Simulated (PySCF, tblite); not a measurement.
# C₆H₁₄GaNO: geometry, infrared bands and NMR shifts, part 2 of 2

tblite 0.8.0 and PySCF 2.14.0. Atoms count from 0.

**4. NMR shieldings: PBE0/pcSseg-1**

What the job is given:

```
{"job": {"kind": "nmr", "xc": "PBE0", "basis": "pcSseg-1"}, "charge": 0, "multiplicity": 1}
C      0.835152    -1.353873    -1.759664
C      0.727100    -0.535704    -0.722691
Ga     2.055399     0.089904     0.648974
N      2.711903     2.059824     0.103937
C     -0.549468     0.184404    -0.383395
O     -0.094154     1.363452     0.293240
C     -1.379069    -0.665061     0.548765
C     -2.811556    -0.305887     0.819823
C     -2.479689    -1.525492     0.014094
H      0.020021    -1.559268    -2.444387
H      1.765301    -1.868324    -1.952930
H      3.491366    -0.513766     0.464448
H      1.686161     0.290143     2.139604
H      3.402398     2.404929     0.767754
H      3.150317     2.015878    -0.814073
H      1.936500     2.716950     0.061902
H     -1.142308     0.480707    -1.263641
H     -0.806264     1.686385     0.857543
H     -0.786633    -1.048440     1.376752
H     -3.197537    -0.435917     1.819538
H     -3.235014     0.541736     0.299073
H     -2.632659    -2.497479     0.456361
H     -2.672019    -1.498117    -1.048010
```

Method: GIAO PBE0/pcSseg-1 NMR shielding, non-relativistic, gas phase.

The log of the run:

```text
coarse grid: 83408 points
cycle   1  E = -2290.7567439156  dE =  5.429e-01  |g| = 1.131e+00  |ddm| = 4.336e+00
cycle   2  E = -2290.6724563668  dE =  8.429e-02  |g| = 1.347e+00  |ddm| = 1.607e+00
cycle   3  E = -2290.9078294893  dE = -2.354e-01  |g| = 1.436e-01  |ddm| = 1.040e+00
cycle   4  E = -2290.9109051486  dE = -3.076e-03  |g| = 6.987e-02  |ddm| = 1.627e-01
cycle   5  E = -2290.9117767309  dE = -8.716e-04  |g| = 1.329e-02  |ddm| = 6.566e-02
cycle   6  E = -2290.9118109389  dE = -3.421e-05  |g| = 5.808e-03  |ddm| = 1.840e-02
cycle   7  E = -2290.9118192553  dE = -8.316e-06  |g| = 1.240e-03  |ddm| = 6.169e-03
final grid: 177952 points
cycle   8  E = -2290.9118262848  dE =  3.640e-07  |g| = 1.989e-03  |ddm| = 4.098e-03
cycle   9  E = -2290.9118245046  dE =  1.780e-06  |g| = 3.417e-03  |ddm| = 4.287e-03
cycle  10  E = -2290.9118271394  dE = -2.635e-06  |g| = 2.404e-04  |ddm| = 2.817e-03
cycle  11  E = -2290.9118271509  dE = -1.155e-08  |g| = 4.273e-05  |ddm| = 2.522e-04
cycle  12  E = -2290.9118271512  dE = -3.129e-10  |g| = 6.944e-06  |ddm| = 4.093e-05
converged SCF energy = -2290.9118271512

GIAO shielding tensors (ppm)
atom      isotropic    diamagn.    paramagn.     s11        s22        s33       span
  0 C       60.139     253.640    -193.501    -54.633     77.118    157.930    212.563
  1 C        6.606     264.636    -258.029    -92.888    -19.094    131.802    224.690
  2 Ga    1510.077    2637.092   -1127.015   1474.102   1499.110   1557.020     82.919
  3 N      231.811     317.809     -85.999    221.988    230.137    243.306     21.319
  4 C       97.379     243.343    -145.964     85.159     91.625    115.353     30.193
  5 O      241.396     394.189    -152.792    177.296    254.884    292.008    114.712
  6 C      162.411     246.700     -84.289    123.183    158.289    205.761     82.577
  7 C      182.081     256.159     -74.078    154.380    178.188    213.675     59.295
  8 C      182.013     255.440     -73.427    154.889    178.456    212.693     57.804
  9 H       25.506      32.683      -7.176     21.320     24.594     30.605      9.285
 10 H       25.883      31.048      -5.165     23.042     23.840     30.768      7.726
 11 H       27.335      29.620      -2.285     20.677     23.231     38.096     17.418
 12 H       26.899      30.346      -3.447     21.237     23.211     36.249     15.013
 13 H       29.741      27.815       1.926     23.431     25.206     40.586     17.155
 14 H       29.675      29.480       0.195     23.484     26.219     39.322     15.838
 15 H       29.304      31.661      -2.357     21.280     28.139     38.493     17.213
 16 H       28.385      34.355      -5.970     24.937     28.742     31.477      6.540
 17 H       30.182      35.758      -5.576     20.470     29.342     40.733     20.263
 18 H       30.266      32.767      -2.501     23.385     30.820     36.591     13.206
 19 H       31.178      30.857       0.322     25.557     26.414     41.565     16.007
 20 H       31.513      32.443      -0.930     26.452     28.383     39.704     13.252
 21 H       31.199      30.962       0.237     25.659     26.475     41.463     15.804
 22 H       31.375      32.771      -1.396     25.968     28.419     39.738     13.770
```

Run time: 3.6 min. Hardware: 1 thread of Intel Xeon at 2.50GHz, shared host; peak memory 1.1 GiB.

The references, computed at this level on geometries of the same kind, shield at (ppm): 1H TMS 31.72, 13C TMS 186.9, 15N NH3 267.7, 17O H2O 336.1. Their shielding less the atom's gives the shift. The references are single molecules in the gas phase, so shifts against H2O, NH3, PH3, H3PO4 or CFCl3 are not on the usual liquid scales and can be off by tens of ppm. Atoms listed in one row are averaged.

```
        atoms                                     environment  σ (ppm)  δ (ppm)
           C1                 fully substituted alkene carbon      6.6    180.3
           C0                            terminal =CH2 carbon     60.1    126.8
           C4                      allylic sp3 CH bonded to O     97.4     89.5
           C6                      three-membered-ring carbon    162.4     24.5
           C8                      three-membered-ring carbon    182.0      4.9
           C7                      three-membered-ring carbon    182.1      4.8
           H9              hydrogen on a terminal =CH2 carbon    25.51     6.21
          H10              hydrogen on a terminal =CH2 carbon    25.88     5.83
          H12                 hydrogen on a Ga bonded to C, N    26.90     4.82
          H11                 hydrogen on a Ga bonded to C, N    27.33     4.38
          H16       hydrogen on an allylic sp3 CH bonded to O    28.39     3.33
H13, H14, H15  hydrogen on a donor nitrogen of a Lewis adduct    29.57     2.14
          H17                   hydrogen on an alcohol oxygen    30.18     1.54
          H18        hydrogen on a three-membered-ring carbon    30.27     1.45
          H19        hydrogen on a three-membered-ring carbon    31.18     0.54
          H21        hydrogen on a three-membered-ring carbon    31.20     0.52
          H22        hydrogen on a three-membered-ring carbon    31.38     0.34
          H20        hydrogen on a three-membered-ring carbon    31.51     0.20
          Ga2                          Ga bonded to C, N, 2 H     1510        –
           N3                donor nitrogen of a Lewis adduct    231.8     35.9
           O5                                  alcohol oxygen    241.4     94.7
```

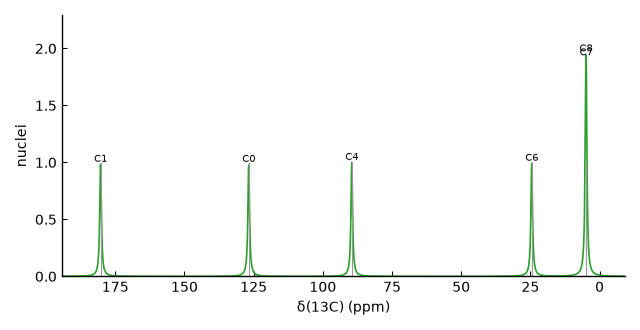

13C lines at the computed shifts, without couplings. Lines are broadened to a width of 0.70 ppm (Lorentzian).

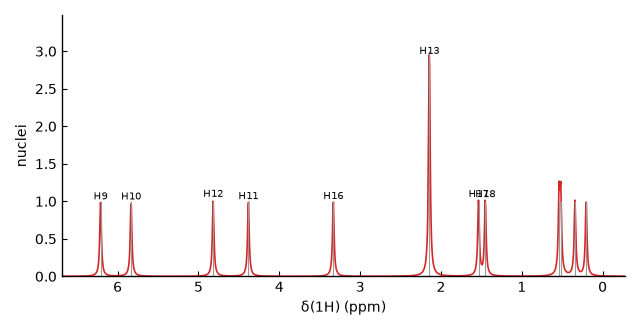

1H lines at the computed shifts, without couplings. Lines are broadened to a width of 0.02 ppm (Lorentzian).

The run also stored atomic charges by several schemes (e):

| atoms | Mulliken | IAO | Hirshfeld | ESP fit |
| --- | --- | --- | --- | --- |
| C0 | -0.10 | -0.31 | -0.12 | -0.51 |
| C1 | -0.61 | -0.25 | -0.13 | -0.04 |
| Ga2 | 0.62 | 0.36 | 0.25 | 0.55 |
| N3 | -0.48 | -0.58 | -0.17 | -0.46 |
| C4 | 0.16 | 0.09 | 0.03 | -0.10 |
| O5 | -0.47 | -0.53 | -0.19 | -0.49 |
| C6 | -0.25 | -0.14 | -0.05 | -0.02 |
| C7 | -0.21 | -0.31 | -0.09 | -0.33 |
| C8 | -0.17 | -0.29 | -0.09 | -0.32 |

IAO charges:

C0 -0.31; C1 -0.25; Ga2 0.36; N3 -0.58; C4 0.09; O5 -0.53; C6 -0.14; C7 -0.31; C8 -0.29; H9 0.13; H10 0.14; H11 -0.20; H12 -0.18; H13 0.28; H14 0.28; H15 0.28; H16 0.12; H17 0.35; H18 0.15; H19 0.15; H20 0.14; H21 0.15; H22 0.15

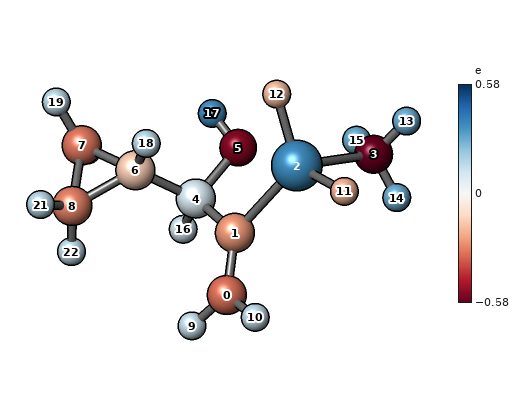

IAO charges, as colours on the atoms.

Mayer bond orders: C0–C1 2.03, C1–Ga2 0.64, Ga2–N3 0.31, C1–C4 0.96, C4–O5 0.88, C4–C6 0.99, C6–C7 0.94, C7–C8 0.98, C8–C6 0.94.

Ring of atoms C6, C7, C8: NICS(0) -42.9, NICS(1) -8.6, NICS(1)zz -21.8 ppm (means of both faces).

In rings of three or four atoms NICS is ruled by the nearby σ bonds, so it says little on aromaticity.

The fields below are evaluated on a grid from the run's orbitals.

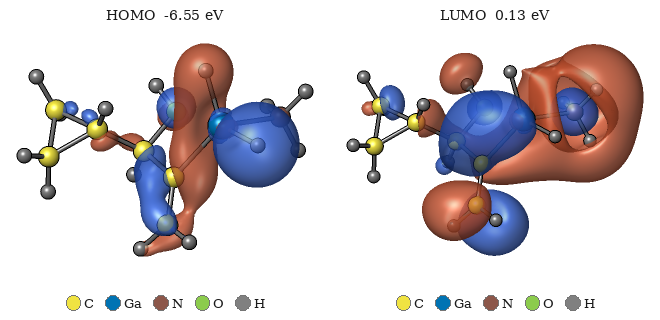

PBE0/pcSseg-1 orbitals near the gap, drawn at the value that encloses 70 % of each; the two colours are the two signs.

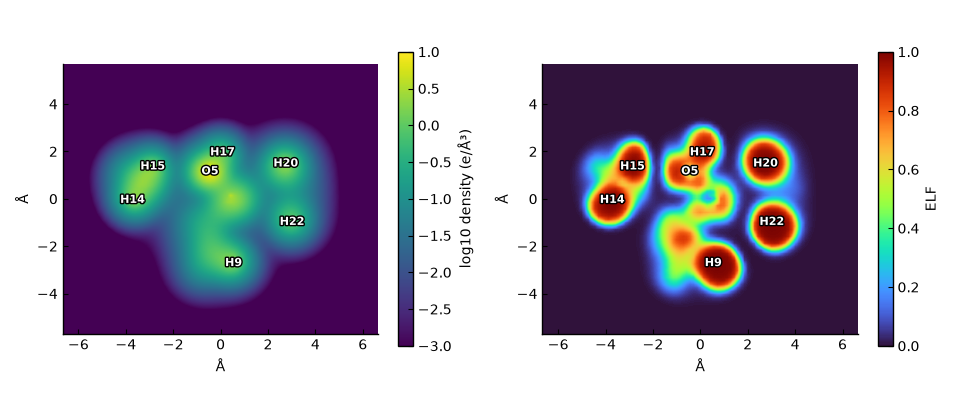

Density (left) and ELF (right) in a plane through or near 7 of the atoms.

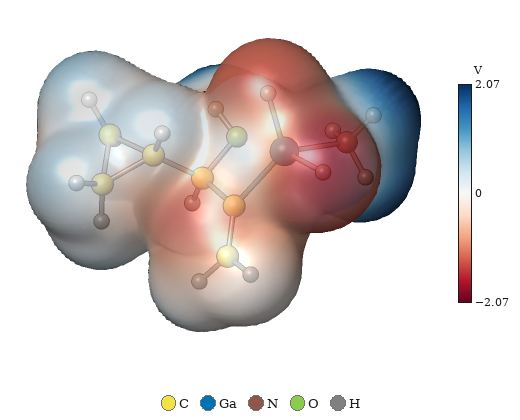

The potential that a unit positive charge feels on the 0.002 e/bohr³ surface, from -1.48 to 2.07 V.

**5. Summary of results**

What follows sums up all 2 parts.

```
                                                              quantity                                                                       value
                             strongest single infrared mode (GFN2-xTB)                                                       1707 cm⁻¹, 550 km/mol
                                          zero-point energy (GFN2-xTB)                                                              113.9 kcal/mol
                                13C shifts against TMS (PBE0/pcSseg-1)                                      180.3, 126.8, 89.5, 24.5, 4.9, 4.8 ppm
1H shifts against TMS (PBE0/pcSseg-1, means over atoms taken as alike)  6.21, 5.83, 4.82, 4.38, 3.33, 2.14, 1.54, 1.45, 0.54, 0.52, 0.34, 0.20 ppm
                                15N shifts against NH3 (PBE0/pcSseg-1)                                                                    35.9 ppm
                                17O shifts against H2O (PBE0/pcSseg-1)                                                                    94.7 ppm
                                      shieldings of Ga (PBE0/pcSseg-1)                                                              Ga2 1510.1 ppm
                                 surface potential, least and greatest                                                          -1.48 V and 2.07 V
```

In words: Over 263 steps the energy fell by 1.198 eV; of the close pairs, Ga2–N3 changed most, 1.927 to 2.147 Å. All 63 modes are real, so the xTB geometry is a minimum. The strongest single mode, at 1707 cm⁻¹, moves mainly H12. Unscaled tight-binding wavenumbers are off by several per cent, some by more. Its intensities can rank the bands wrongly. At PBE0/pcSseg-1: The largest span, 225 ppm, is at C1, where the paramagnetic term is -258 ppm. Spin-orbit coupling is left out, which matters for shieldings and couplings at and beside the heavy atoms.
